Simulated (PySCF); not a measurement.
**How the numerical set-up moves the result for AlSe⁻**

The method stays; parts of the set-up, such as the basis or the Hamiltonian, are changed.

Computed with PySCF 2.14.0. Level: each script names its method and basis.

1 further run of the same task is left out (it didn't finish).

## (1) The starting structure

AlSe⁻: 2 atoms, charge -1, spin multiplicity 1.

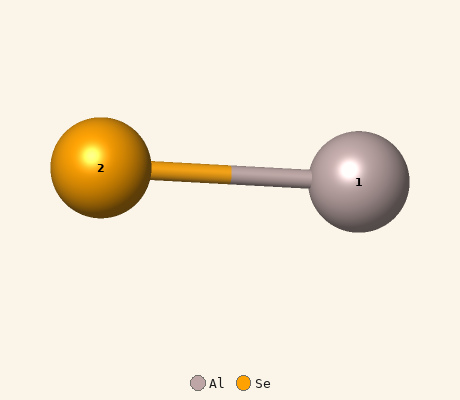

Start geometry, drawn with aluminium light grey, selenium orange; atoms are numbered from 1 in the order of the file.

## (2) The run that the others are compared with

input.py

```python
from pyscf import gto, scf

mol = gto.M(
    atom='Al 0 0 0; Se 0 0 2.772',
    basis='minao',
    charge=-1,
    spin=0,
    verbose=4,
)
mf = scf.RHF(mol)
mf.kernel()
mf.analyze()
print('orbital energies (hartree):', mf.mo_energy[..., max(0, mol.nelec[1]-3):mol.nelec[0]+3].round(4))
```

Run with:

```console
OMP_NUM_THREADS=1 python input.py
```

Its log is not repeated here.

Base result: E(SCF) = -2641.801598 Eh, 9 cycles.

The bond length is a typed value, not an optimised one. The dipole of an ion depends on the origin.

## (3) Lanl2dz (core potential on)

Run 1 changes basis set: minao → lanl2dz; core potential: off → on. The core potential changes with it: totals don't compare.

input.py

```python
from pyscf import gto, scf

mol = gto.M(
    atom='Al 0 0 0; Se 0 0 2.772',
    basis='lanl2dz',
    ecp={'Al': 'lanl2dz', 'Se': 'lanl2dz'},
    charge=-1,
    spin=0,
    verbose=4,
)
mf = scf.RHF(mol)
mf.kernel()
mf.mulliken_pop()
mf.dip_moment()
print('orbital energies (hartree):', mf.mo_energy[..., max(0, mol.nelec[1]-3):mol.nelec[0]+3].round(4))
```

Run with:

```console
OMP_NUM_THREADS=1 python input.py
```

What it wrote, shortened:

```text
[lines on the frontier levels of each cycle are left out]
PySCF version 2.14.0

[INPUT] verbose = 4
[INPUT] num. atoms = 2
[INPUT] num. electrons = 10
[INPUT] charge = -1
[INPUT] spin (= nelec alpha-beta = 2S) = 0
[INPUT] symmetry False subgroup None
[INPUT] Mole.unit = angstrom
[INPUT] Symbol           X                Y                Z      unit          X                Y                Z       unit  Magmom
[INPUT]  1 Al     0.000000000000   0.000000000000   0.000000000000 AA    0.000000000000   0.000000000000   0.000000000000 Bohr   0.0
[INPUT]  2 Se     0.000000000000   0.000000000000   2.772000000000 AA    0.000000000000   0.000000000000   5.238320817294 Bohr   0.0

nuclear repulsion = 3.43621565532468
number of shells = 8
number of NR pGTOs = 24
number of NR cGTOs = 16
basis = lanl2dz
ecp = {'Al': 'lanl2dz', 'Se': 'lanl2dz'}

******** <class 'pyscf.scf.hf.RHF'> ********
method = RHF
initial guess = minao
damping factor = 0
level_shift factor = 0
DIIS = <class 'pyscf.scf.diis.CDIIS'>
diis_start_cycle = 1
diis_space = 8
diis_damp = 0
SCF conv_tol = 1e-09
SCF conv_tol_grad = None
SCF max_cycles = 50
direct_scf = True
direct_scf_tol = 1e-13
Set gradient conv threshold to 3.16228e-05
Initial guess from minao.
init E= 4.86610943245978
cycle= 1 E= -10.9428599823539  delta_E= -15.8  |g|= 0.521  |ddm|= 3.93
cycle= 2 E= -10.9629627894662  delta_E= -0.0201  |g|= 0.0334  |ddm|= 0.301
cycle= 3 E= -10.9642710344286  delta_E= -0.00131  |g|= 0.0122  |ddm|= 0.0906
cycle= 4 E= -10.9646233502237  delta_E= -0.000352  |g|= 0.00679  |ddm|= 0.0554
cycle= 5 E= -10.9646900836655  delta_E= -6.67e-05  |g|= 0.00364  |ddm|= 0.0176
cycle= 6 E= -10.9647430842523  delta_E= -5.3e-05  |g|= 0.000766  |ddm|= 0.029
cycle= 7 E= -10.9647450013221  delta_E= -1.92e-06  |g|= 3.66e-05  |ddm|= 0.0064
cycle= 8 E= -10.9647450026237  delta_E= -1.3e-09  |g|= 7.14e-06  |ddm|= 0.000135
cycle= 9 E= -10.9647450026564  delta_E= -3.26e-11  |g|= 7.18e-07  |ddm|= 1.41e-05
Extra cycle  E= -10.9647450026568  delta_E= -4.65e-13  |g|= 3.31e-07  |ddm|= 2.14e-06
converged SCF energy = -10.9647450026568
 ** Mulliken pop  **
pop of  0 Al 3s           0.88776
pop of  0 Al 4s           0.97452
pop of  0 Al 3px          0.04865
pop of  0 Al 3py          0.04865
pop of  0 Al 3pz          0.36624
pop of  0 Al 4px          0.16816
pop of  0 Al 4py          0.16816
pop of  0 Al 4pz          0.37057
pop of  1 Se 4s           0.43410
pop of  1 Se 5s           1.49792
pop of  1 Se 4px          0.70367
pop of  1 Se 4py          0.70367
pop of  1 Se 4pz          0.60590
pop of  1 Se 5px          1.07952
pop of  1 Se 5py          1.07952
pop of  1 Se 5pz          0.86300
 ** Mulliken atomic charges  **
charge of    0Al =     -0.03271
charge of    1Se =     -0.96729

WARN: System has nonzero charge -1; the dipole moment is origin-dependent.
Location of origin: [0. 0. 0.]

Dipole moment(X, Y, Z, Debye):  0.00000,  0.00000, -11.04482
orbital energies (hartree): [-0.0824 -0.0779 -0.0779  0.1921  0.1921  0.2741]
```

Run time: 0.71 s. Hardware: 1 thread of Arm Neoverse V1, shared host.

Outcome: E(SCF) = -10.964745 Eh, 9 cycles.

## (4) 6-31g*

Run 2 changes basis set: minao → 6-31g*.

input.py: that of step 2 with these lines changed.

```diff
@@ -4,3 +4,3 @@
     atom='Al 0 0 0; Se 0 0 2.772',
-    basis='minao',
+    basis='6-31g*',
     charge=-1,
```

Run with:

```console
OMP_NUM_THREADS=1 python input.py
```

What it wrote:

```text
[... 4 set-up lines left out, the same as in an earlier log ...]
[INPUT] num. electrons = 48
[... 8 set-up lines left out, the same as in an earlier log ...]
nuclear repulsion = 84.3781844251948
number of shells = 20
number of NR pGTOs = 146
number of NR cGTOs = 50
basis = 6-31g*
ecp = {}
[... 17 set-up lines left out, the same as in an earlier log ...]
init E= -2640.22269027985
  HOMO = -0.230896381911963  LUMO = 0.0137458920621421  gap/eV = 6.65706
cycle= 1 E= -2641.33054663577  delta_E= -1.11  |g|= 0.478  |ddm|= 1.22
  HOMO = 0.0517801510766829  LUMO = 0.165872481607534  gap/eV = 3.10461
cycle= 2 E= -2641.28578612807  delta_E= 0.0448  |g|= 0.677  |ddm|= 1.94
  HOMO = -0.0556245243509191  LUMO = 0.183881453584236  gap/eV = 6.51729
cycle= 3 E= -2641.47522701257  delta_E= -0.189  |g|= 0.043  |ddm|= 0.981
  HOMO = -0.0845420228752216  LUMO = 0.183944259528599  gap/eV = 7.30588
cycle= 4 E= -2641.47732594291  delta_E= -0.0021  |g|= 0.0172  |ddm|= 0.14
  HOMO = -0.0859635424321757  LUMO = 0.1866459227098  gap/eV = 7.41808
cycle= 5 E= -2641.47779939409  delta_E= -0.000473  |g|= 0.00857  |ddm|= 0.0726
  HOMO = -0.0858271310242871  LUMO = 0.185963229384027  gap/eV = 7.39579
cycle= 6 E= -2641.47790196755  delta_E= -0.000103  |g|= 0.00423  |ddm|= 0.0281
  HOMO = -0.0854806878280252  LUMO = 0.185938991219283  gap/eV = 7.38571
cycle= 7 E= -2641.47795570276  delta_E= -5.37e-05  |g|= 0.00142  |ddm|= 0.0289
  HOMO = -0.0856695951640596  LUMO = 0.186131562833496  gap/eV = 7.39609
cycle= 8 E= -2641.47796256486  delta_E= -6.86e-06  |g|= 0.00014  |ddm|= 0.014
  HOMO = -0.0857252720011979  LUMO = 0.186121281508435  gap/eV = 7.39732
cycle= 9 E= -2641.47796258983  delta_E= -2.5e-08  |g|= 2.72e-05  |ddm|= 0.000844
  HOMO = -0.0857272780222391  LUMO = 0.186119540639753  gap/eV = 7.39733
cycle= 10 E= -2641.47796259038  delta_E= -5.44e-10  |g|= 5.22e-06  |ddm|= 0.000105
  HOMO = -0.0857287963351008  LUMO = 0.186119637251138  gap/eV = 7.39737
Extra cycle  E= -2641.4779625904  delta_E= -2.64e-11  |g|= 2.01e-06  |ddm|= 1.68e-05
converged SCF energy = -2641.4779625904
**** SCF Summaries ****
Total Energy =                       -2641.477962590403422
Nuclear Repulsion Energy =              84.378184425194817
One-electron Energy =                -3860.119371800383306
Two-electron Energy =                 1134.263224784784825
Two-electron Coulomb Energy =         1237.972048665422335
DFT Exchange-Correlation Energy =     -103.708823880637510
HOMO-LUMO gap [eV] =                     7.397372665247475
**** MO energy ****
MO #1   energy= -460.562531724084  occ= 2
MO #2   energy= -60.3977312303587  occ= 2
MO #3   energy= -58.340175630769   occ= 2
MO #4   energy= -54.0018345748629  occ= 2
MO #5   energy= -54.0013783190074  occ= 2
MO #6   energy= -54.0013783190073  occ= 2
MO #7   energy= -8.64344163708299  occ= 2
MO #8   energy= -6.37552508355309  occ= 2
MO #9   energy= -6.37277480950493  occ= 2
MO #10  energy= -6.37277480950484  occ= 2
MO #11  energy= -4.75543680289227  occ= 2
MO #12  energy= -3.0652315179742   occ= 2
MO #13  energy= -3.06523151797419  occ= 2
MO #14  energy= -3.06255188387283  occ= 2
MO #15  energy= -2.34132639208271  occ= 2
MO #16  energy= -2.34022149021038  occ= 2
MO #17  energy= -2.34022149021037  occ= 2
MO #18  energy= -2.33726546787914  occ= 2
MO #19  energy= -2.33726546787913  occ= 2
MO #20  energy= -0.571110155367116 occ= 2
MO #21  energy= -0.245140437181652 occ= 2
MO #22  energy= -0.0944456343719624 occ= 2
MO #23  energy= -0.0857287963351094 occ= 2
MO #24  energy= -0.0857287963351008 occ= 2
MO #25  energy= 0.186119637251138  occ= 0
MO #26  energy= 0.186119637251143  occ= 0
MO #27  energy= 0.251741900420233  occ= 0
MO #28  energy= 0.379532539251495  occ= 0
MO #29  energy= 0.473112297446351  occ= 0
MO #30  energy= 0.473112297446365  occ= 0
MO #31  energy= 0.47591130859703   occ= 0
MO #32  energy= 0.609286931842123  occ= 0
MO #33  energy= 0.67892529789893   occ= 0
MO #34  energy= 0.678925297898972  occ= 0
MO #35  energy= 0.764311258056797  occ= 0
MO #36  energy= 0.817275210274475  occ= 0
MO #37  energy= 0.817275210274478  occ= 0
MO #38  energy= 0.817504217240364  occ= 0
MO #39  energy= 0.81750421724037   occ= 0
MO #40  energy= 0.869870250766046  occ= 0
MO #41  energy= 1.04175725758451   occ= 0
MO #42  energy= 1.04175725758452   occ= 0
MO #43  energy= 1.08504564932174   occ= 0
MO #44  energy= 1.08504564932177   occ= 0
MO #45  energy= 1.28657577906321   occ= 0
MO #46  energy= 5.07266213164177   occ= 0
MO #47  energy= 5.07266213164182   occ= 0
MO #48  energy= 5.07707691127945   occ= 0
MO #49  energy= 5.07707691127949   occ= 0
MO #50  energy= 5.1468672522131    occ= 0
 ** Mulliken pop on meta-lowdin orthogonal AOs  **
 ** Mulliken pop  **
pop of  0 Al 1s           2.00000
pop of  0 Al 2s           1.99994
pop of  0 Al 3s           1.82863
pop of  0 Al 4s           0.01410
pop of  0 Al 2px          1.99999
pop of  0 Al 2py          1.99999
pop of  0 Al 2pz          2.00000
pop of  0 Al 3px          0.18258
pop of  0 Al 3py          0.18258
pop of  0 Al 3pz          0.81055
pop of  0 Al 4px          0.00361
pop of  0 Al 4py          0.00361
pop of  0 Al 4pz          0.00240
pop of  0 Al 3dxy         0.00000
pop of  0 Al 3dyz         0.00214
pop of  0 Al 3dz^2        0.00541
pop of  0 Al 3dxz         0.00214
pop of  0 Al 3dx2-y2      0.00000
pop of  1 Se 1s           2.00000
pop of  1 Se 2s           1.99998
pop of  1 Se 3s           1.99990
pop of  1 Se 4s           1.89154
pop of  1 Se 5s           0.00707
pop of  1 Se 2px          2.00000
pop of  1 Se 2py          2.00000
pop of  1 Se 2pz          2.00000
pop of  1 Se 3px          1.99998
pop of  1 Se 3py          1.99998
pop of  1 Se 3pz          1.99997
pop of  1 Se 4px          1.79783
pop of  1 Se 4py          1.79783
pop of  1 Se 4pz          1.43573
pop of  1 Se 5px          0.01328
pop of  1 Se 5py          0.01328
pop of  1 Se 5pz          0.00203
pop of  1 Se 3dxy         1.99999
pop of  1 Se 3dyz         1.99999
pop of  1 Se 3dz^2        1.99999
pop of  1 Se 3dxz         1.99999
pop of  1 Se 3dx2-y2      1.99999
pop of  1 Se 4dxy         0.00000
pop of  1 Se 4dyz         0.00057
pop of  1 Se 4dz^2        0.00266
pop of  1 Se 4dxz         0.00057
pop of  1 Se 4dx2-y2      0.00000
pop of  1 Se 5dxy         0.00000
pop of  1 Se 5dyz         0.00002
pop of  1 Se 5dz^2        0.00010
pop of  1 Se 5dxz         0.00002
pop of  1 Se 5dx2-y2      0.00000
 ** Mulliken atomic charges  **
charge of    0Al =     -0.03769
charge of    1Se =     -0.96231

WARN: System has nonzero charge -1; the dipole moment is origin-dependent.
Location of origin: [0. 0. 0.]

Dipole moment(X, Y, Z, Debye): -0.00000, -0.00000, -11.45554
orbital energies (hartree): [-0.0944 -0.0857 -0.0857  0.1861  0.1861  0.2517]
```

Wall time 1.3 s (1 thread of Arm Neoverse V1, shared host).

Result: E(SCF) = -2641.477963 Eh (+8.8066 eV from the base), 10 cycles.

(Part 1 of 2 ends here.)
